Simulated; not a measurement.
Molecular dynamics, with input and output: TiH2Cl2OF2 (part 1 of 3)

The run: molecular dynamics of TiH2Cl2OF2. Method and program: RKS r2SCAN-D4/def2-SVP.

It belongs to a series of runs on one base structure; here: dynamics from the highest image of the converged band.

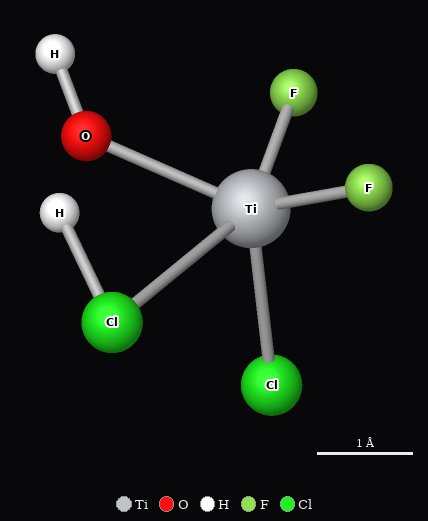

**Figure 1.** The input geometry (ball-and-stick view, seen at a tilt). Sticks mark near contacts. Bond lengths as drawn: Cl–H 1.47 Å, Cl–Ti 2.18 to 2.69 Å, F–Ti 1.73 to 1.74 Å, H–O 0.97 Å and O–Ti 1.91 Å.

Input
```yaml
crystal:
  periodic: [false, false, false]
  atoms:
    - { symbol: Ti, position_ang: [-0.01876, -0.293437, 0.033139] }
    - { symbol: O, position_ang: [-0.272357, -0.340632, 1.922775] }
    - { symbol: H, position_ang: [-0.568199, 0.363594, 2.518242] }
    - { symbol: F, position_ang: [1.499545, 0.147416, -0.669223] }
    - { symbol: F, position_ang: [-0.868212, 1.214576, -0.089868] }
    - { symbol: Cl, position_ang: [-1.187316, -1.636781, -1.230346] }
    - { symbol: Cl, position_ang: [1.257746, -2.343309, 1.225871] }
    - { symbol: H, position_ang: [0.50645, -1.378126, 2.04231] }
basis:
  gaussian: { orbitals: def2-SVP }
hamiltonian:
  xc: r2scan
  dispersion: d4
md:
  timestep: 0.5
  n_steps: 200
  ensemble: nve
  temperature: 300.0
  initial_velocities: maxwell_boltzmann
  seed: 6966
```

Run as:
```bash
dft run input.yaml --threads 4 --pin off --max-ram 5120MiB --backend cpu --events-out ev --progress --plain --runs-dir out
```

The program's output
```
Engine: dft, aarch64-unknown-linux-gnu
Functional definition: r2SCAN
  parameter k0 = 0.174
  parameter k1 = 0.065
  parameter a1 = 4.9479
  exchange = r2scan_x(k0 = k0, k1 = k1, a1 = a1)
  correlation = r2scan_c
1325 factors; their error is unknown
mean field evaluation 1: about -55650.9515 eV, gradient 7.1e1 eV
mean field evaluation 2: about -55285.2683 eV, gradient 4.5e2 eV
mean field evaluation 4: about -55654.2189 eV, gradient 5.2e1 eV
mean field evaluation 8: about -55659.6644 eV, gradient 6.2e-1 eV
mean field evaluation 16: about -55659.6096 eV, gradient 3.2e-4 eV
mean field -55659.60955398 eV, -2045.4529236703 hartree, gradient 3.7e-5 eV, S^2 0.000000; 0 other end points of the search recorded, 0 dependent functions left out
the calculation of the forces begins
reference -55659.60959921 eV, -2045.4529253325 hartree; 42, 42 occupied and 77, 77 virtual orbitals, 1325 factors
md step     0: t =     0.00 fs  T =   300.0 K  F+E_penalty+E_count = -55659.66568403 eV  E_kin = 0.232668 eV  conserved = -55659.43301604 eV  (31 SCF iters)
these checks for a lower state are left out or cut short: starts, cluster_reference, orbital_swaps, neighbouring_geometries, increment
1325 factors; their error is unknown
mean field -55659.60876480 eV, -2045.4528946684 hartree, gradient 1.4e-5 eV, S^2 0.000000; 0 other end points of the search recorded, 0 dependent functions left out
the calculation of the forces begins
reference -55659.60881000 eV, -2045.4528963296 hartree; 42, 42 occupied and 77, 77 virtual orbitals, 1325 factors
md step     1: t =     0.50 fs  T =   299.0 K  F+E_penalty+E_count = -55659.66491864 eV  E_kin = 0.231903 eV  conserved = -55659.43301540 eV  (35 SCF iters)
[... from here on the SCF iterations and repeated set-up lines of each step are left out, up to the last step ...]
md step     2: t =     1.00 fs  T =   296.0 K  F+E_penalty+E_count = -55659.66259826 eV  E_kin = 0.229582 eV  conserved = -55659.43301602 eV  (35 SCF iters)
md step     3: t =     1.50 fs  T =   291.1 K  F+E_penalty+E_count = -55659.65875238 eV  E_kin = 0.225740 eV  conserved = -55659.43301281 eV  (35 SCF iters)
md step     4: t =     2.00 fs  T =   284.3 K  F+E_penalty+E_count = -55659.65348387 eV  E_kin = 0.220481 eV  conserved = -55659.43300255 eV  (35 SCF iters)
md step     5: t =     2.50 fs  T =   276.0 K  F+E_penalty+E_count = -55659.64701389 eV  E_kin = 0.214029 eV  conserved = -55659.43298443 eV  (35 SCF iters)
md step     6: t =     3.00 fs  T =   266.5 K  F+E_penalty+E_count = -55659.63968295 eV  E_kin = 0.206722 eV  conserved = -55659.43296145 eV  (35 SCF iters)
md step     7: t =     3.50 fs  T =   256.5 K  F+E_penalty+E_count = -55659.63189686 eV  E_kin = 0.198958 eV  conserved = -55659.43293895 eV  (35 SCF iters)
md step     8: t =     4.00 fs  T =   246.4 K  F+E_penalty+E_count = -55659.62403914 eV  E_kin = 0.191117 eV  conserved = -55659.43292185 eV  (35 SCF iters)
md step     9: t =     4.50 fs  T =   236.6 K  F+E_penalty+E_count = -55659.61638685 eV  E_kin = 0.183473 eV  conserved = -55659.43291339 eV  (35 SCF iters)
md step    10: t =     5.00 fs  T =   227.1 K  F+E_penalty+E_count = -55659.60906096 eV  E_kin = 0.176148 eV  conserved = -55659.43291325 eV  (35 SCF iters)
md step    11: t =     5.50 fs  T =   218.1 K  F+E_penalty+E_count = -55659.60203304 eV  E_kin = 0.169115 eV  conserved = -55659.43291776 eV  (35 SCF iters)
md step    12: t =     6.00 fs  T =   209.2 K  F+E_penalty+E_count = -55659.59518598 eV  E_kin = 0.162265 eV  conserved = -55659.43292136 eV  (34 SCF iters)
md step    13: t =     6.50 fs  T =   200.5 K  F+E_penalty+E_count = -55659.58840615 eV  E_kin = 0.155487 eV  conserved = -55659.43291896 eV  (34 SCF iters)
md step    14: t =     7.00 fs  T =   191.8 K  F+E_penalty+E_count = -55659.58166913 eV  E_kin = 0.148761 eV  conserved = -55659.43290830 eV  (35 SCF iters)
md step    15: t =     7.50 fs  T =   183.3 K  F+E_penalty+E_count = -55659.57508083 eV  E_kin = 0.142189 eV  conserved = -55659.43289143 eV  (35 SCF iters)
md step    16: t =     8.00 fs  T =   175.3 K  F+E_penalty+E_count = -55659.56885260 eV  E_kin = 0.135979 eV  conserved = -55659.43287367 eV  (35 SCF iters)
md step    17: t =     8.50 fs  T =   168.1 K  F+E_penalty+E_count = -55659.56322303 eV  E_kin = 0.130362 eV  conserved = -55659.43286150 eV  (33 SCF iters)
md step    18: t =     9.00 fs  T =   161.8 K  F+E_penalty+E_count = -55659.55836584 eV  E_kin = 0.125508 eV  conserved = -55659.43285826 eV  (35 SCF iters)
md step    19: t =     9.50 fs  T =   156.6 K  F+E_penalty+E_count = -55659.55433745 eV  E_kin = 0.121475 eV  conserved = -55659.43286286 eV  (35 SCF iters)
md step    20: t =    10.00 fs  T =   152.4 K  F+E_penalty+E_count = -55659.55109004 eV  E_kin = 0.118219 eV  conserved = -55659.43287060 eV  (36 SCF iters)
md step    21: t =    10.50 fs  T =   149.1 K  F+E_penalty+E_count = -55659.54853837 eV  E_kin = 0.115662 eV  conserved = -55659.43287607 eV  (35 SCF iters)
md step    22: t =    11.00 fs  T =   146.7 K  F+E_penalty+E_count = -55659.54663702 eV  E_kin = 0.113761 eV  conserved = -55659.43287623 eV  (35 SCF iters)
md step    23: t =    11.50 fs  T =   145.1 K  F+E_penalty+E_count = -55659.54542169 eV  E_kin = 0.112550 eV  conserved = -55659.43287187 eV  (34 SCF iters)
md step    24: t =    12.00 fs  T =   144.6 K  F+E_penalty+E_count = -55659.54499280 eV  E_kin = 0.112126 eV  conserved = -55659.43286690 eV  (33 SCF iters)
md step    25: t =    12.50 fs  T =   145.2 K  F+E_penalty+E_count = -55659.54545135 eV  E_kin = 0.112585 eV  conserved = -55659.43286627 eV  (35 SCF iters)
md step    26: t =    13.00 fs  T =   146.9 K  F+E_penalty+E_count = -55659.54682031 eV  E_kin = 0.113947 eV  conserved = -55659.43287346 eV  (35 SCF iters)
md step    27: t =    13.50 fs  T =   149.7 K  F+E_penalty+E_count = -55659.54898908 eV  E_kin = 0.116100 eV  conserved = -55659.43288892 eV  (36 SCF iters)
md step    28: t =    14.00 fs  T =   153.2 K  F+E_penalty+E_count = -55659.55170699 eV  E_kin = 0.118797 eV  conserved = -55659.43290969 eV  (36 SCF iters)
md step    29: t =    14.50 fs  T =   156.9 K  F+E_penalty+E_count = -55659.55463113 eV  E_kin = 0.121701 eV  conserved = -55659.43293038 eV  (36 SCF iters)
md step    30: t =    15.00 fs  T =   160.5 K  F+E_penalty+E_count = -55659.55741288 eV  E_kin = 0.124468 eV  conserved = -55659.43294533 eV  (36 SCF iters)
md step    31: t =    15.50 fs  T =   163.5 K  F+E_penalty+E_count = -55659.55978940 eV  E_kin = 0.126838 eV  conserved = -55659.43295097 eV  (36 SCF iters)
md step    32: t =    16.00 fs  T =   165.9 K  F+E_penalty+E_count = -55659.56164172 eV  E_kin = 0.128694 eV  conserved = -55659.43294770 eV  (36 SCF iters)
md step    33: t =    16.50 fs  T =   167.7 K  F+E_penalty+E_count = -55659.56299183 eV  E_kin = 0.130052 eV  conserved = -55659.43293971 eV  (35 SCF iters)
md step    34: t =    17.00 fs  T =   168.9 K  F+E_penalty+E_count = -55659.56393942 eV  E_kin = 0.131006 eV  conserved = -55659.43293316 eV  (36 SCF iters)
md step    35: t =    17.50 fs  T =   169.7 K  F+E_penalty+E_count = -55659.56456912 eV  E_kin = 0.131637 eV  conserved = -55659.43293244 eV  (36 SCF iters)
md step    36: t =    18.00 fs  T =   170.1 K  F+E_penalty+E_count = -55659.56488003 eV  E_kin = 0.131941 eV  conserved = -55659.43293884 eV  (33 SCF iters)
md step    37: t =    18.50 fs  T =   170.0 K  F+E_penalty+E_count = -55659.56477214 eV  E_kin = 0.131823 eV  conserved = -55659.43294876 eV  (36 SCF iters)
md step    38: t =    19.00 fs  T =   169.1 K  F+E_penalty+E_count = -55659.56409906 eV  E_kin = 0.131143 eV  conserved = -55659.43295594 eV  (36 SCF iters)
md step    39: t =    19.50 fs  T =   167.4 K  F+E_penalty+E_count = -55659.56275459 eV  E_kin = 0.129798 eV  conserved = -55659.43295627 eV  (36 SCF iters)
md step    40: t =    20.00 fs  T =   164.8 K  F+E_penalty+E_count = -55659.56074070 eV  E_kin = 0.127792 eV  conserved = -55659.43294833 eV  (36 SCF iters)
md step    41: t =    20.50 fs  T =   161.5 K  F+E_penalty+E_count = -55659.55818728 eV  E_kin = 0.125253 eV  conserved = -55659.43293457 eV  (36 SCF iters)
md step    42: t =    21.00 fs  T =   157.8 K  F+E_penalty+E_count = -55659.55531492 eV  E_kin = 0.122395 eV  conserved = -55659.43291945 eV  (36 SCF iters)
md step    43: t =    21.50 fs  T =   154.0 K  F+E_penalty+E_count = -55659.55236319 eV  E_kin = 0.119456 eV  conserved = -55659.43290740 eV  (37 SCF iters)
md step    44: t =    22.00 fs  T =   150.4 K  F+E_penalty+E_count = -55659.54952028 eV  E_kin = 0.116618 eV  conserved = -55659.43290215 eV  (36 SCF iters)
md step    45: t =    22.50 fs  T =   147.0 K  F+E_penalty+E_count = -55659.54687842 eV  E_kin = 0.113976 eV  conserved = -55659.43290237 eV  (36 SCF iters)
md step    46: t =    23.00 fs  T =   143.8 K  F+E_penalty+E_count = -55659.54444286 eV  E_kin = 0.111537 eV  conserved = -55659.43290563 eV  (36 SCF iters)
md step    47: t =    23.50 fs  T =   140.9 K  F+E_penalty+E_count = -55659.54217834 eV  E_kin = 0.109271 eV  conserved = -55659.43290742 eV  (36 SCF iters)
md step    48: t =    24.00 fs  T =   138.2 K  F+E_penalty+E_count = -55659.54007955 eV  E_kin = 0.107176 eV  conserved = -55659.43290394 eV  (36 SCF iters)
md step    49: t =    24.50 fs  T =   135.8 K  F+E_penalty+E_count = -55659.53822912 eV  E_kin = 0.105335 eV  conserved = -55659.43289439 eV  (36 SCF iters)
md step    50: t =    25.00 fs  T =   134.0 K  F+E_penalty+E_count = -55659.53681086 eV  E_kin = 0.103929 eV  conserved = -55659.43288159 eV  (37 SCF iters)
md step    51: t =    25.50 fs  T =   133.1 K  F+E_penalty+E_count = -55659.53606520 eV  E_kin = 0.103194 eV  conserved = -55659.43287149 eV  (35 SCF iters)
md step    52: t =    26.00 fs  T =   133.2 K  F+E_penalty+E_count = -55659.53620046 eV  E_kin = 0.103330 eV  conserved = -55659.43287021 eV  (35 SCF iters)
md step    53: t =    26.50 fs  T =   134.6 K  F+E_penalty+E_count = -55659.53730196 eV  E_kin = 0.104423 eV  conserved = -55659.43287945 eV  (35 SCF iters)
md step    54: t =    27.00 fs  T =   137.2 K  F+E_penalty+E_count = -55659.53929389 eV  E_kin = 0.106396 eV  conserved = -55659.43289771 eV  (36 SCF iters)
md step    55: t =    27.50 fs  T =   140.6 K  F+E_penalty+E_count = -55659.54197148 eV  E_kin = 0.109053 eV  conserved = -55659.43291799 eV  (34 SCF iters)
md step    56: t =    28.00 fs  T =   144.6 K  F+E_penalty+E_count = -55659.54510341 eV  E_kin = 0.112171 eV  conserved = -55659.43293214 eV  (36 SCF iters)
md step    57: t =    28.50 fs  T =   149.1 K  F+E_penalty+E_count = -55659.54855295 eV  E_kin = 0.115619 eV  conserved = -55659.43293416 eV  (37 SCF iters)
md step    58: t =    29.00 fs  T =   154.0 K  F+E_penalty+E_count = -55659.55236487 eV  E_kin = 0.119442 eV  conserved = -55659.43292281 eV  (36 SCF iters)
md step    59: t =    29.50 fs  T =   159.7 K  F+E_penalty+E_count = -55659.55677835 eV  E_kin = 0.123876 eV  conserved = -55659.43290245 eV  (37 SCF iters)
md step    60: t =    30.00 fs  T =   166.7 K  F+E_penalty+E_count = -55659.56215452 eV  E_kin = 0.129273 eV  conserved = -55659.43288170 eV  (36 SCF iters)
md step    61: t =    30.50 fs  T =   175.3 K  F+E_penalty+E_count = -55659.56883895 eV  E_kin = 0.135968 eV  conserved = -55659.43287094 eV  (36 SCF iters)
md step    62: t =    31.00 fs  T =   185.8 K  F+E_penalty+E_count = -55659.57700297 eV  E_kin = 0.144125 eV  conserved = -55659.43287838 eV  (36 SCF iters)
md step    63: t =    31.50 fs  T =   198.1 K  F+E_penalty+E_count = -55659.58652227 eV  E_kin = 0.153616 eV  conserved = -55659.43290625 eV  (37 SCF iters)
md step    64: t =    32.00 fs  T =   211.5 K  F+E_penalty+E_count = -55659.59694754 eV  E_kin = 0.163998 eV  conserved = -55659.43294993 eV  (36 SCF iters)
md step    65: t =    32.50 fs  T =   225.1 K  F+E_penalty+E_count = -55659.60758804 eV  E_kin = 0.174590 eV  conserved = -55659.43299783 eV  (37 SCF iters)
md step    66: t =    33.00 fs  T =   238.1 K  F+E_penalty+E_count = -55659.61769043 eV  E_kin = 0.184654 eV  conserved = -55659.43303684 eV  (36 SCF iters)
md step    67: t =    33.50 fs  T =   249.6 K  F+E_penalty+E_count = -55659.62664268 eV  E_kin = 0.193586 eV  conserved = -55659.43305683 eV  (36 SCF iters)
md step    68: t =    34.00 fs  T =   259.3 K  F+E_penalty+E_count = -55659.63412772 eV  E_kin = 0.201073 eV  conserved = -55659.43305495 eV  (36 SCF iters)
md step    69: t =    34.50 fs  T =   267.1 K  F+E_penalty+E_count = -55659.64017230 eV  E_kin = 0.207138 eV  conserved = -55659.43303479 eV  (36 SCF iters)
md step    70: t =    35.00 fs  T =   273.5 K  F+E_penalty+E_count = -55659.64509380 eV  E_kin = 0.212090 eV  conserved = -55659.43300359 eV  (36 SCF iters)
md step    71: t =    35.50 fs  T =   279.1 K  F+E_penalty+E_count = -55659.64938900 eV  E_kin = 0.216420 eV  conserved = -55659.43296869 eV  (37 SCF iters)
md step    72: t =    36.00 fs  T =   284.6 K  F+E_penalty+E_count = -55659.65362130 eV  E_kin = 0.220686 eV  conserved = -55659.43293535 eV  (37 SCF iters)
md step    73: t =    36.50 fs  T =   290.7 K  F+E_penalty+E_count = -55659.65833861 eV  E_kin = 0.225432 eV  conserved = -55659.43290635 eV  (36 SCF iters)
md step    74: t =    37.00 fs  T =   298.0 K  F+E_penalty+E_count = -55659.66401934 eV  E_kin = 0.231134 eV  conserved = -55659.43288575 eV  (32 SCF iters)
md step    75: t =    37.50 fs  T =   307.0 K  F+E_penalty+E_count = -55659.67101119 eV  E_kin = 0.238132 eV  conserved = -55659.43287876 eV  (37 SCF iters)
md step    76: t =    38.00 fs  T =   317.9 K  F+E_penalty+E_count = -55659.67944557 eV  E_kin = 0.246554 eV  conserved = -55659.43289184 eV  (36 SCF iters)
md step    77: t =    38.50 fs  T =   330.3 K  F+E_penalty+E_count = -55659.68913354 eV  E_kin = 0.256202 eV  conserved = -55659.43293145 eV  (37 SCF iters)
md step    78: t =    39.00 fs  T =   343.6 K  F+E_penalty+E_count = -55659.69948146 eV  E_kin = 0.266484 eV  conserved = -55659.43299734 eV  (37 SCF iters)
md step    79: t =    39.50 fs  T =   356.4 K  F+E_penalty+E_count = -55659.70950230 eV  E_kin = 0.276423 eV  conserved = -55659.43307940 eV  (37 SCF iters)
md step    80: t =    40.00 fs  T =   367.3 K  F+E_penalty+E_count = -55659.71798270 eV  E_kin = 0.284828 eV  conserved = -55659.43315507 eV  (36 SCF iters)
md step    81: t =    40.50 fs  T =   374.7 K  F+E_penalty+E_count = -55659.72383384 eV  E_kin = 0.290640 eV  conserved = -55659.43319365 eV  (36 SCF iters)
md step    82: t =    41.00 fs  T =   378.3 K  F+E_penalty+E_count = -55659.72655808 eV  E_kin = 0.293391 eV  conserved = -55659.43316755 eV  (36 SCF iters)
md step    83: t =    41.50 fs  T =   378.5 K  F+E_penalty+E_count = -55659.72664684 eV  E_kin = 0.293576 eV  conserved = -55659.43307105 eV  (36 SCF iters)
md step    84: t =    42.00 fs  T =   377.4 K  F+E_penalty+E_count = -55659.72563896 eV  E_kin = 0.292705 eV  conserved = -55659.43293347 eV  (36 SCF iters)
md step    85: t =    42.50 fs  T =   377.6 K  F+E_penalty+E_count = -55659.72565163 eV  E_kin = 0.292838 eV  conserved = -55659.43281400 eV  (37 SCF iters)
md step    86: t =    43.00 fs  T =   381.3 K  F+E_penalty+E_count = -55659.72848296 eV  E_kin = 0.295711 eV  conserved = -55659.43277147 eV  (37 SCF iters)
md step    87: t =    43.50 fs  T =   389.3 K  F+E_penalty+E_count = -55659.73473740 eV  E_kin = 0.301910 eV  conserved = -55659.43282771 eV  (35 SCF iters)
md step    88: t =    44.00 fs  T =   400.4 K  F+E_penalty+E_count = -55659.74351016 eV  E_kin = 0.310557 eV  conserved = -55659.43295313 eV  (35 SCF iters)
md step    89: t =    44.50 fs  T =   412.3 K  F+E_penalty+E_count = -55659.75283452 eV  E_kin = 0.319748 eV  conserved = -55659.43308669 eV  (35 SCF iters)
md step    90: t =    45.00 fs  T =   422.2 K  F+E_penalty+E_count = -55659.76060294 eV  E_kin = 0.327429 eV  conserved = -55659.43317349 eV  (35 SCF iters)
md step    91: t =    45.50 fs  T =   428.4 K  F+E_penalty+E_count = -55659.76542814 eV  E_kin = 0.332242 eV  conserved = -55659.43318585 eV  (35 SCF iters)
md step    92: t =    46.00 fs  T =   430.6 K  F+E_penalty+E_count = -55659.76708307 eV  E_kin = 0.333954 eV  conserved = -55659.43312902 eV  (35 SCF iters)
md step    93: t =    46.50 fs  T =   429.9 K  F+E_penalty+E_count = -55659.76644854 eV  E_kin = 0.333421 eV  conserved = -55659.43302770 eV  (36 SCF iters)
md step    94: t =    47.00 fs  T =   428.4 K  F+E_penalty+E_count = -55659.76513220 eV  E_kin = 0.332218 eV  conserved = -55659.43291437 eV  (36 SCF iters)
md step    95: t =    47.50 fs  T =   428.2 K  F+E_penalty+E_count = -55659.76495196 eV  E_kin = 0.332132 eV  conserved = -55659.43281951 eV  (36 SCF iters)
md step    96: t =    48.00 fs  T =   431.5 K  F+E_penalty+E_count = -55659.76743694 eV  E_kin = 0.334670 eV  conserved = -55659.43276699 eV  (36 SCF iters)
md step    97: t =    48.50 fs  T =   439.2 K  F+E_penalty+E_count = -55659.77343253 eV  E_kin = 0.340661 eV  conserved = -55659.43277194 eV  (35 SCF iters)
md step    98: t =    49.00 fs  T =   451.3 K  F+E_penalty+E_count = -55659.78285930 eV  E_kin = 0.350022 eV  conserved = -55659.43283754 eV  (36 SCF iters)
md step    99: t =    49.50 fs  T =   466.4 K  F+E_penalty+E_count = -55659.79466935 eV  E_kin = 0.361717 eV  conserved = -55659.43295267 eV  (35 SCF iters)
md step   100: t =    50.00 fs  T =   482.2 K  F+E_penalty+E_count = -55659.80704079 eV  E_kin = 0.373951 eV  conserved = -55659.43308934 eV  (36 SCF iters)
md step   101: t =    50.50 fs  T =   495.9 K  F+E_penalty+E_count = -55659.81784046 eV  E_kin = 0.384637 eV  conserved = -55659.43320366 eV  (37 SCF iters)
md step   102: t =    51.00 fs  T =   505.5 K  F+E_penalty+E_count = -55659.82532409 eV  E_kin = 0.392079 eV  conserved = -55659.43324545 eV  (37 SCF iters)
md step   103: t =    51.50 fs  T =   510.2 K  F+E_penalty+E_count = -55659.82890700 eV  E_kin = 0.395727 eV  conserved = -55659.43318026 eV  (37 SCF iters)
md step   104: t =    52.00 fs  T =   511.4 K  F+E_penalty+E_count = -55659.82966087 eV  E_kin = 0.396643 eV  conserved = -55659.43301768 eV  (36 SCF iters)
md step   105: t =    52.50 fs  T =   512.3 K  F+E_penalty+E_count = -55659.83011795 eV  E_kin = 0.397292 eV  conserved = -55659.43282640 eV  (36 SCF iters)
md step   106: t =    53.00 fs  T =   516.4 K  F+E_penalty+E_count = -55659.83320143 eV  E_kin = 0.400494 eV  conserved = -55659.43270782 eV  (35 SCF iters)
md step   107: t =    53.50 fs  T =   526.0 K  F+E_penalty+E_count = -55659.84069851 eV  E_kin = 0.407965 eV  conserved = -55659.43273396 eV  (36 SCF iters)
```

The r2SCAN-D4/def2-SVP dynamics run behind this (8 atoms in its input) needed 16 min of wall time on 4 threads of Arm Neoverse V1, with a peak memory of 0.23 GiB. The host was shared with other jobs. The program was a development build.
